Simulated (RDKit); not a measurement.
Run report: C3H8O, geometry relaxation

C3H8O, SMILES CCOC, computed with UFF (RDKit 2026.09.1).

The geometry comes from this level: PBE0-D4/def2-TZVP.

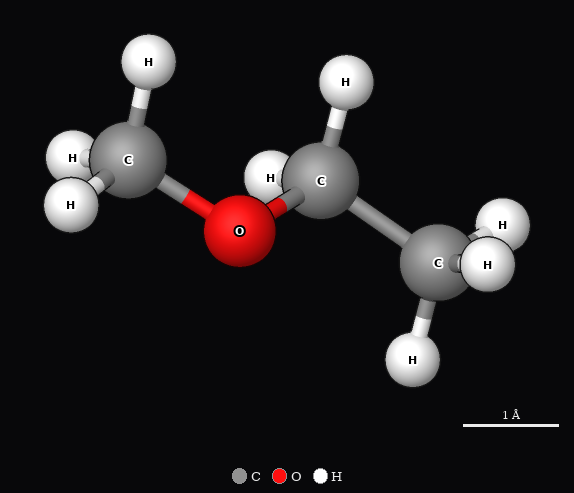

The input geometry (ball-and-stick view, seen at a tilt).

**The input (job.py)**
```python
import json
import numpy as np
from rdkit import Chem
from rdkit.Chem import AllChem

m = Chem.MolFromMolFile("mol.sdf", removeHs=False)
symbols = [a.GetSymbol() for a in m.GetAtoms()]
start = m.GetConformer().GetPositions().copy()

ff = AllChem.UFFGetMoleculeForceField(m)
e0 = ff.CalcEnergy()
print(f"start   E = {e0:.5f} kcal/mol")
path, flag, n = [], 1, 0
while flag and n < 2000:
    flag = ff.Minimize(maxIts=20, forceTol=0.0001)
    n += 20
    path.append((n, ff.CalcEnergy(), m.GetConformer().GetPositions().tolist()))
    print(f"{n:5d}   E = {path[-1][1]:.5f} kcal/mol")
print("converged" if flag == 0 else "iteration limit reached")
final = m.GetConformer().GetPositions()
for a, p in zip(symbols, final):
    print(f"{a:<2} {p[0]:11.5f} {p[1]:11.5f} {p[2]:11.5f}")
print(f"energy gained {e0 - path[-1][1]:.4f} kcal/mol")
json.dump(dict(symbols=symbols, start=start.tolist(), start_energy=e0, energy=path[-1][1], final=final.tolist(), path=path, success=flag == 0), open("results.json", "w"))
```

**File mol.sdf**
```

     RDKit          3D

 12 11  0  0  0  0  0  0  0  0999 V2000
   -1.5524    0.5043    0.7338 C   0  0  0  0  0  0  0  0  0  0  0  0
   -0.4242   -0.3079    0.1520 C   0  0  0  0  0  0  0  0  0  0  0  0
    0.6264    0.5569   -0.1976 O   0  0  0  0  0  0  0  0  0  0  0  0
    1.7173   -0.1240   -0.7473 C   0  0  0  0  0  0  0  0  0  0  0  0
   -1.9138    1.2344    0.0071 H   0  0  0  0  0  0  0  0  0  0  0  0
   -1.2185    1.0426    1.6230 H   0  0  0  0  0  0  0  0  0  0  0  0
   -2.3839   -0.1458    1.0144 H   0  0  0  0  0  0  0  0  0  0  0  0
   -0.7644   -0.8628   -0.7370 H   0  0  0  0  0  0  0  0  0  0  0  0
   -0.0684   -1.0544    0.8801 H   0  0  0  0  0  0  0  0  0  0  0  0
    2.4822    0.6145   -0.9889 H   0  0  0  0  0  0  0  0  0  0  0  0
    2.1381   -0.8527   -0.0394 H   0  0  0  0  0  0  0  0  0  0  0  0
    1.4386   -0.6601   -1.6661 H   0  0  0  0  0  0  0  0  0  0  0  0
  2  1  1  0
  3  2  1  0
  4  3  1  0
  5  1  1  0
  6  1  1  0
  7  1  1  0
  8  2  1  0
  9  2  1  0
 10  4  1  0
 11  4  1  0
 12  4  1  0
M  END
$$$$
```

Run on 1 thread of Intel Xeon @ 2.50GHz (Skylake/Cascade Lake), 12 GiB of memory available, shared host.

Launched with:
```bash
python job.py
```

**Log**
```
start   E = 6.96891 kcal/mol
   20   E = 5.18817 kcal/mol
   40   E = 5.17259 kcal/mol
   60   E = 5.17256 kcal/mol
   80   E = 5.17256 kcal/mol
converged
C     -1.55948     0.49629     0.73590
C     -0.40159    -0.29288     0.14416
O      0.63904     0.59720    -0.19800
C      1.71392    -0.13151    -0.74678
H     -1.93653     1.23205    -0.00588
H     -1.22527     1.03599     1.64736
H     -2.38472    -0.19487     1.00897
H     -0.77317    -0.83346    -0.75641
H     -0.05826    -1.03052     0.90530
H      2.52398     0.57880    -1.01111
H      2.12869    -0.85497    -0.00987
H      1.41038    -0.65711    -1.67955
energy gained 1.7963 kcal/mol
```

**Trajectory as extended XYZ (Å, eV, eV/Å), 4 frames, from step=20 to step=80**
```
12
Properties=species:S:1:pos:R:3 step=20 energy=0.22498
C    -1.5615    0.4975    0.7369
C    -0.4020   -0.2905    0.1435
O     0.6398    0.5978   -0.1981
C     1.7137   -0.1323   -0.7463
H    -1.9385    1.2344   -0.0051
H    -1.2270    1.0384    1.6490
H    -2.3859   -0.1994    1.0089
H    -0.7696   -0.8333   -0.7546
H    -0.0567   -1.0302    0.9021
H     2.5236    0.5745   -1.0116
H     2.1293   -0.8545   -0.0116
H     1.4120   -0.6573   -1.6789
12
Properties=species:S:1:pos:R:3 step=40 energy=0.22431
C    -1.5594    0.4962    0.7359
C    -0.4015   -0.2928    0.1441
O     0.6390    0.5974   -0.1980
C     1.7138   -0.1315   -0.7467
H    -1.9365    1.2320   -0.0058
H    -1.2253    1.0359    1.6473
H    -2.3844   -0.1952    1.0088
H    -0.7731   -0.8332   -0.7565
H    -0.0581   -1.0303    0.9053
H     2.5240    0.5785   -1.0112
H     2.1284   -0.8549   -0.0097
H     1.4101   -0.6572   -1.6794
12
Properties=species:S:1:pos:R:3 step=60 energy=0.22430
C    -1.5595    0.4963    0.7359
C    -0.4016   -0.2929    0.1442
O     0.6391    0.5972   -0.1980
C     1.7139   -0.1315   -0.7468
H    -1.9365    1.2320   -0.0059
H    -1.2253    1.0360    1.6474
H    -2.3847   -0.1949    1.0090
H    -0.7732   -0.8335   -0.7564
H    -0.0583   -1.0305    0.9053
H     2.5240    0.5788   -1.0111
H     2.1287   -0.8550   -0.0099
H     1.4104   -0.6571   -1.6796
12
Properties=species:S:1:pos:R:3 step=80 energy=0.22430
C    -1.5595    0.4963    0.7359
C    -0.4016   -0.2929    0.1442
O     0.6390    0.5972   -0.1980
C     1.7139   -0.1315   -0.7468
H    -1.9365    1.2321   -0.0059
H    -1.2253    1.0360    1.6474
H    -2.3847   -0.1949    1.0090
H    -0.7732   -0.8335   -0.7564
H    -0.0583   -1.0305    0.9053
H     2.5240    0.5788   -1.0111
H     2.1287   -0.8550   -0.0099
H     1.4104   -0.6571   -1.6796
```

**Key numbers**

```json
{"quantity": "outcome", "value": "converged"}
{"quantity": "total energy", "value": "0.008243 hartree"}
{"quantity": "peak memory", "value": "0.074 GiB"}
```

The RDKit run behind this (12 atoms in its input) needed 0.34 s of wall time on one thread of Intel Xeon Platinum 8259CL (Skylake/Cascade Lake). The machine was shared, so the time is rough.
